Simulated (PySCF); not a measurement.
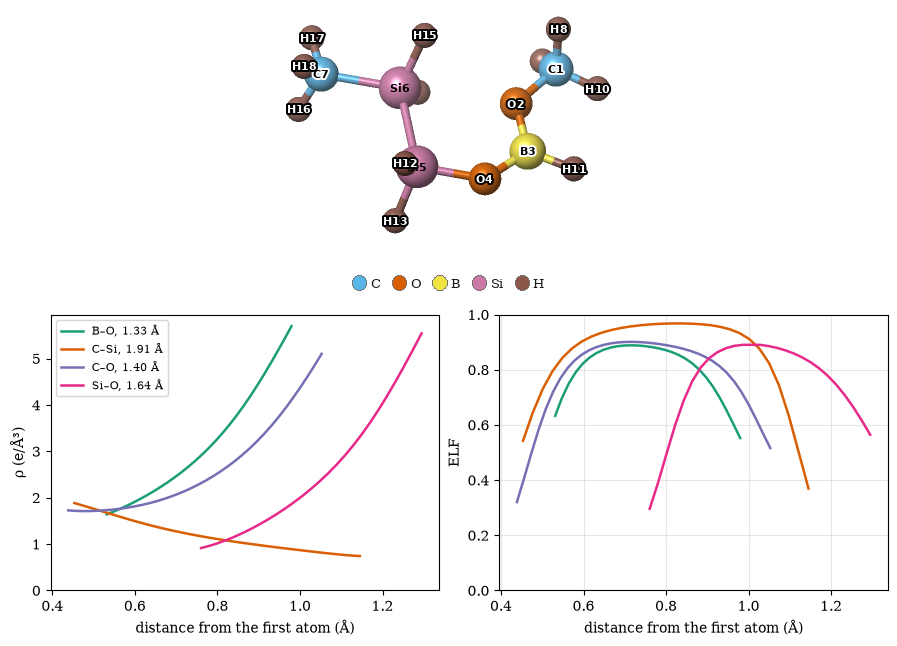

*C$_{2}$H$_{11}$BO$_{2}$Si$_{2}$. Electron density and electron localisation function along straight lines between neighbouring atoms. The curves leave out the atomic cores. The structure is drawn too.*

Geometry: GFN2-xTB.

Method: PySCF 2.14.0, CAM-B3LYP/def2-SVPD, SCF density, gas phase.

```yaml
atoms:
  - { symbol: C, position_ang: [2.7134, 0.7638, -0.6646] }
  - { symbol: O, position_ang: [1.6457, -0.0957, -0.3643] }
  - { symbol: B, position_ang: [1.7590, -1.4113, -0.0725] }
  - { symbol: O, position_ang: [0.6413, -2.0770, 0.1948] }
  - { symbol: Si, position_ang: [-0.9366, -1.6182, 0.2381] }
  - { symbol: Si, position_ang: [-1.0636, 0.6000, -0.3905] }
  - { symbol: C, position_ang: [-2.8910, 1.1499, -0.4139] }
  - { symbol: H, position_ang: [2.8289, 1.4861, 0.1471] }
  - { symbol: H, position_ang: [2.4771, 1.2988, -1.5864] }
  - { symbol: H, position_ang: [3.6474, 0.2108, -0.7901] }
  - { symbol: H, position_ang: [2.7996, -1.9700, -0.0566] }
  - { symbol: H, position_ang: [-1.3125, -1.9543, 1.6214] }
  - { symbol: H, position_ang: [-1.5513, -2.6198, -0.6482] }
  - { symbol: H, position_ang: [-0.5593, 0.8886, -1.7476] }
  - { symbol: H, position_ang: [-0.3914, 1.5529, 0.5129] }
  - { symbol: H, position_ang: [-3.4848, 0.5501, -1.0973] }
  - { symbol: H, position_ang: [-2.9841, 2.1846, -0.7274] }
  - { symbol: H, position_ang: [-3.3466, 1.0670, 0.5684] }
```

What kind of bonding do the profiles show?

Answer. B–O (1.33 Å): the density is about 2.2 e/Å³ at the midpoint; the ELF peaks at about 0.90 between the atoms; a polar covalent bond.
C–Si (1.91 Å): ρ at the midpoint is about 0.92 e/Å³; the ELF peaks at about 0.95 between the atoms: a shared electron pair.
C–O (1.40 Å): ρ at the midpoint is about 2.1 e/Å³, with its minimum of 1.7 e/Å³ about 0.5 Å from C; the ELF peaks at about 0.90 between the atoms, as expected for a shared but strongly polarised pair.
Si–O (1.64 Å): ρ is about 1.1 e/Å³ halfway; the ELF peaks at about 0.90 between the atoms: a polar covalent bond.

Cost: the TDDFT CAM-B3LYP/def2-SVPD run behind this (18 atoms in its input) took 84 s on one thread of Arm Neoverse V1, with a peak memory of 1.2 GiB. The host was shared with other jobs.
